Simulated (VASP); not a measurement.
**CoSi2 (Fm-3m) under biaxial strain in the (111) plane**

Wanted: the elastic response of CoSi2 to biaxial strain in the (111) plane, with a fit that predicts a row left out.

Program: VASP 6.6.1. Level of theory: PBEsol, no spin polarisation; plane waves and PAW (Co, Si); cell typed or built by script, in the first sound run; inputs show where later runs differ. Results are calculated unless marked as measured.

## 1. Starting point

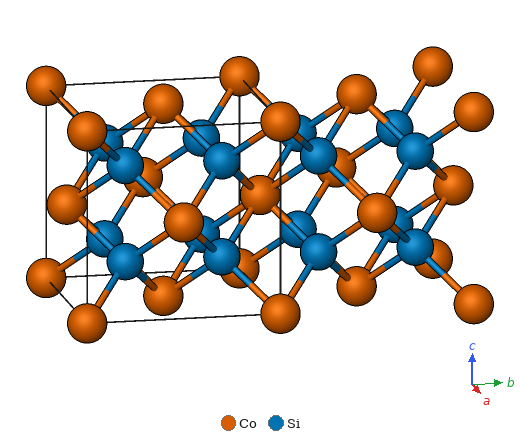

Start, viewed slightly off an axis; cobalt orange, silicon blue. 1×2×1 cells are drawn. This picture shows the conventional cell, with its axes. Some periodic images of atoms are drawn too.

## 2. Relax the crystal, PBEsol

The series starts from the cell that this level prefers, so that zero strain is near zero stress.

This step took 2 runs in a row; the last is shown.

Level: PBEsol, no spin polarisation; plane waves and PAW (Co, Si); cell typed or built by script.

Input file INCAR:

```
SYSTEM = CoSi2
PREC = Accurate
ENCUT = 450
EDIFF = 1E-07
NELM = 120
ISMEAR = 1
SIGMA = 0.15
LREAL = .FALSE.
ALGO = Normal
GGA = PS
NBANDS = 14
LASPH = .TRUE.
LORBIT = 11
LWAVE = .FALSE.
LCHARG = .FALSE.
KPAR = 8
IBRION = 2
NSW = 40
ISIF = 3
EDIFFG = -0.005
POTIM = 0.4
```

Input file POSCAR:

```
CoSi2
1.0
    0.0000000000      2.6565168648      2.6565168648
    2.6565168648      0.0000000000      2.6565168648
    2.6565168648      2.6565168648      0.0000000000
Co Si
1 2
Direct
    0.0000000000      0.0000000000      0.0000000000
    0.2500000000      0.2500000000      0.2500000000
    0.7500000000      0.7500000000      0.7500000000
```

Input file KPOINTS:

```
Automatic mesh
0
Gamma
16 16 16
0 0 0
```

The projector-augmented-wave data sets are Co and Si (PBE family, release 64).

The run is started by

```sh
$ mpirun -np 8 vasp_std
```

The program printed:

```text
[banner, memory and clock lines left out]
running    8 mpi-ranks, on    1 nodes
[...]
|                                                                             |
|           W    W    AA    RRRRR   N    N  II  N    N   GGGG   !!!           |
|           W    W   A  A   R    R  NN   N  II  NN   N  G    G  !!!           |
|           W    W  A    A  R    R  N N  N  II  N N  N  G       !!!           |
|           W WW W  AAAAAA  RRRRR   N  N N  II  N  N N  G  GGG   !            |
|           WW  WW  A    A  R   R   N   NN  II  N   NN  G    G                |
|           W    W  A    A  R    R  N    N  II  N    N   GGGG   !!!           |
|                                                                             |
|     For optimal performance we recommend to set                             |
|       NCORE = 2 up to number-of-cores-per-socket                            |
|     NCORE specifies how many cores store one orbital (NPAR=cpu/NCORE).      |
|     This setting can greatly improve the performance of VASP for DFT.       |
[...]
DAV:   4    -0.209819600683E+02    0.30871E-05   -0.34583E-05  4368   0.461E-02    0.687E-03
DAV:   5    -0.209819594869E+02    0.58140E-06   -0.15189E-06  5540   0.230E-02    0.208E-03
DAV:   6    -0.209819594875E+02   -0.58503E-09   -0.10840E-07  2848   0.346E-03
   2 F= -.20981959E+02 E0= -.20982070E+02  d E =0.105422E-04
 trial-energy change:    0.000011  1 .order    0.000005   -0.000019    0.000029
 step:   0.2621(harm=  0.4024)  dis= 0.00000  next Energy=   -20.981972 (dE=-0.244E-05)
[...]
N       E                     dE             d eps       ncg     rms          rms(c)
DAV:   1    -0.209820543222E+02   -0.94835E-04   -0.82246E-04  4550   0.540E-01    0.850E-02
DAV:   2    -0.209822991510E+02   -0.24483E-03   -0.19402E-03  5058   0.960E-01    0.148E-01
DAV:   3    -0.209819729460E+02    0.32620E-03   -0.97948E-04  4982   0.691E-01    0.152E-02
DAV:   4    -0.209819708332E+02    0.21128E-05   -0.17809E-05  4282   0.347E-02    0.488E-03
DAV:   5    -0.209819706591E+02    0.17414E-06   -0.77986E-07  5482   0.162E-02    0.151E-03
DAV:   6    -0.209819706362E+02    0.22857E-07   -0.51152E-08  2498   0.244E-03
   3 F= -.20981971E+02 E0= -.20982082E+02  d E =-.606499E-06
[...]
reached required accuracy - stopping structural energy minimisation
```

It took 29 s on 8 MPI ranks of Intel Xeon Platinum 8259CL at 2.50GHz (Skylake/Cascade Lake), shared host; peak memory 1.7 GiB; 3.5 min of CPU time.

The logs omit lines about the potential files and the build; timing stands in the text.

From OUTCAR (step 2):

```text
  Total        0.0049765      0.0049765      0.0049765      0.0000000      0.0000000     -0.0000000
  in kB        0.2127006      0.2127006      0.2127006      0.0000000      0.0000000     -0.0000000
  external PRESSURE =       0.2127006 kB  Pullay stress =       0.0000000 kB

 POSITION                                       TOTAL-FORCE (eV/Angst)
 -----------------------------------------------------------------------------------
      0.00000      0.00000      0.00000        -0.000000     -0.000000     -0.000000
      1.32816      1.32816      1.32816         0.000000      0.000000     -0.000000
      3.98447      3.98447      3.98447        -0.000000     -0.000000      0.000000
 -----------------------------------------------------------------------------------
    total drift:                               -0.000000     -0.000000      0.000000

  FREE ENERGIE OF THE ION-ELECTRON SYSTEM (eV)
  ---------------------------------------------------
  free  energy   TOTEN  =       -20.9819706362 eV

  energy  without entropy=      -20.9823058089  energy(sigma->0) =      -20.98208236

 reached required accuracy - stopping structural energy minimisation

[... 3 further parts left out ...]
[key lines of the parts left out:]
E-fermi :  10.3094
```

Read from the output:

* energy(sigma→0) of the program: -20.9821 eV
* stress, compression positive: 0.02 along [111], 0.02 across it (mean), GPa
* volume: 37.486 Å³
* ionic steps: 3

## 3. Strain along the normal, PBEsol

One member in full: the plane is strained by -1.5 %, and the strain along the normal is moved by secant steps until the normal stress is under 0.012 GPa or five steps are spent; the atoms relax at each step.

This step took 3 runs, each at a new trial strain with the atoms of the one before; the last is shown.

Level: PBEsol, no spin polarisation; plane waves and PAW (Co, Si); cell typed or built by script.

Changes to INCAR since step 2:

```diff
@@ -15,7 +15,7 @@
 LCHARG = .FALSE.
-KPAR = 8
-IBRION = 2
-NSW = 40
-ISIF = 3
-EDIFFG = -0.005
-POTIM = 0.4
+KPAR = 2
+IBRION = 1
+NSW = 25
+ISIF = 2
+EDIFFG = -0.004
+POTIM = 0.3
```

Input file POSCAR:

```
CoSi2
1.0
    0.0499666820      2.6664378860      2.6664378860
    2.6664378860      0.0499666820      2.6664378860
    2.6664378860      2.6664378860      0.0499666820
Co Si
1 2
Direct
    0.0000000000      0.0000000000      0.0000000000
    0.2471483311      0.2471483311      0.2471483311
    0.7528516689      0.7528516689      0.7528516689
```

KPOINTS is that of step 2.

The run is started by

```sh
$ mpirun -np 2 vasp_std
```

The program printed:

```text
[banner, memory and clock lines left out]
running    2 mpi-ranks, on    1 nodes
[...]
[... a notice as in an earlier step ...]

 LDA part: xc-table for (Slater+PW92), standard interpolation
 POSCAR, INCAR and KPOINTS ok, starting setup
[...]
entering main loop
       N       E                     dE             d eps       ncg     rms          rms(c)
DAV:   1     0.591223014920E+02    0.59122E+02   -0.63409E+03 11828   0.104E+03
DAV:   2    -0.192993883484E+02   -0.78422E+02   -0.71337E+02 12312   0.215E+02
DAV:   3    -0.225319066962E+02   -0.32325E+01   -0.31610E+01 15308   0.497E+01
DAV:   4    -0.225928621820E+02   -0.60955E-01   -0.60895E-01 13758   0.664E+00
[...]
DAV:  12    -0.209633369546E+02   -0.86064E-05   -0.30593E-05 13634   0.452E-02    0.198E-02
DAV:  13    -0.209633359308E+02    0.10237E-05   -0.25743E-06 17256   0.224E-02    0.568E-03
DAV:  14    -0.209633359574E+02   -0.26613E-07   -0.63439E-07 17152   0.984E-03
   1 F= -.20963336E+02 E0= -.20963540E+02  d E =-.209633E+02
 BRION: g(F)=  0.873E-05 g(S)=  0.000E+00
[...]
N       E                     dE             d eps       ncg     rms          rms(c)
DAV:   1    -0.209633429226E+02   -0.69918E-05   -0.64954E-05 13072   0.569E-02    0.315E-03
DAV:   2    -0.209633432360E+02   -0.31342E-06   -0.39520E-06 14842   0.181E-02    0.182E-03
DAV:   3    -0.209633431983E+02    0.37749E-07   -0.14791E-07 11048   0.644E-03
   2 F= -.20963343E+02 E0= -.20963547E+02  d E =-.724082E-05
 BRION: g(F)=  0.355E-05 g(S)=  0.000E+00 retain N=  1 mean eig= 2.76
 eig:   2.761
[...]
N       E                     dE             d eps       ncg     rms          rms(c)
DAV:   1    -0.209633472565E+02   -0.40205E-05   -0.19882E-04 12934   0.996E-02    0.555E-03
DAV:   2    -0.209633482568E+02   -0.10003E-05   -0.12461E-05 14876   0.358E-02    0.413E-03
DAV:   3    -0.209633481521E+02    0.10476E-06   -0.86262E-07 15012   0.191E-02    0.304E-03
DAV:   4    -0.209633480381E+02    0.11394E-06   -0.45504E-07 14958   0.931E-03    0.399E-04
DAV:   5    -0.209633480344E+02    0.37135E-08   -0.47474E-08  6966   0.170E-03
   3 F= -.20963348E+02 E0= -.20963552E+02  d E =-.483614E-05
 BRION: g(F)=  0.790E-09 g(S)=  0.000E+00 retain N=  1 mean eig= 2.72
 eig:   2.720
 reached required accuracy - stopping structural energy minimisation
```

It took 2.4 min on 2 MPI ranks; peak memory 0.58 GiB.

OUTCAR, selected parts (step 3):

```text
  Total        0.8095845      0.8095845      0.8095845     -0.4059915     -0.4059915     -0.4059915
  in kB       35.1989064     35.1989064     35.1989064    -17.6515954    -17.6515954    -17.6515954
  external PRESSURE =      35.1989064 kB  Pullay stress =       0.0000000 kB

 POSITION                                       TOTAL-FORCE (eV/Angst)
 -----------------------------------------------------------------------------------
      0.00000      0.00000     -0.00000        -0.000000     -0.000000     -0.000000
      1.33093      1.33093      1.33093        -0.000067     -0.000067     -0.000067
      4.05192      4.05192      4.05192         0.000067      0.000067      0.000067
 -----------------------------------------------------------------------------------
    total drift:                                0.000000     -0.000000     -0.000000

  FREE ENERGIE OF THE ION-ELECTRON SYSTEM (eV)
  ---------------------------------------------------
  free  energy   TOTEN  =       -20.9633480344 eV

  energy  without entropy=      -20.9639608812  energy(sigma->0) =      -20.96355232

[... 1 part as in an earlier step ...]

[... 3 further parts left out ...]
[key lines of the parts left out:]
E-fermi :  10.5503
```

Numbers from this step:

```
energy(sigma→0) of the program : -20.9636 eV
stress, compression positive   : -0.01 along [111], 5.29 across it (mean), GPa
ionic steps                    : 3
```

## 4. All members

The other members went through these steps as far as the tables show, with the same cutoff and, step by step, the same mesh; 39 runs are not shown. The session took 3.1 core hours (wall time by ranks) on a shared machine.

| in-plane strain (%) | strain along the normal (%) | in-plane stress, tension positive (GPa) | energy above the unstrained row (meV/atom) |
| --- | --- | --- | --- |
| -2.000 | 1.772 | -7.103 | 11.045 |
| -1.500 | 1.322 | -5.285 | 6.175 |
| -1.000 | 0.875 | -3.403 | 2.766 |
| -0.500 | 0.409 | -1.815 | 0.714 |
| 0 | -0.013 | 0.041 | 0.000 |
| 0.500 | -0.389 | 1.738 | 0.648 |
| 1.000 | -0.758 | 3.464 | 2.664 |
| 1.500 | -1.103 | ? | ? |
| 2.000 | -1.480 | 6.742 | 10.696 |

## 5. A fit to the known rows

A least-squares parabola through the 8 rows shown, with e the strain in %: stress = − 0.04924 e² + 3.461 e + 0.02488 (GPa), r.m.s. residual 0.047 GPa.

At e = 1.5 this predicts 5.106 GPa.

## 6. Checking the prediction

The calculation gives 5.161 GPa, so the prediction is 0.055 GPa too low, within twice the residual of the fit.

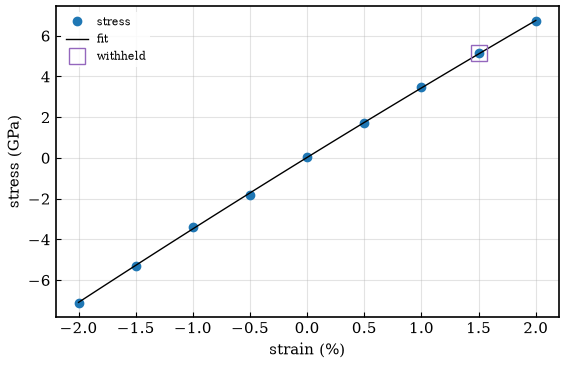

The rows, the fit and the withheld row.

Slopes at zero strain, from cubics through all rows: strain ratio -0.809, stress over strain 348 GPa.

## 7. Summary of results

```
error of the predicted stress      : -0.055 GPa
ratio of normal to in-plane strain : -0.809
biaxial modulus                    : 348 GPa
```

**Reading.** As a check, the curvature of the energy gives 347 GPa for the same modulus (energy per volume = M × strain²), 0 % from the slope of the stress. These are static values: temperature and zero-point motion are left out. In a metal the slopes also depend on mesh and smearing, which were held through the series.

[Lines on the potential files, build, host, timing and source positions are cut from VASP's logs without a mark.]

[Logs are printed without paths, hosts, clocks, repeated set-up lines and the standing remarks that a program may print on its own settings, such as how far it seeks lower states.]

[Hosts, paths, dates, database ids (printed as entryN), source tags and the programs' standing remarks are cut or masked in the printed files.]

[In band tables of VASP the shares of atoms and orbitals are scaled to a sum of 1 inside the atoms' spheres.]
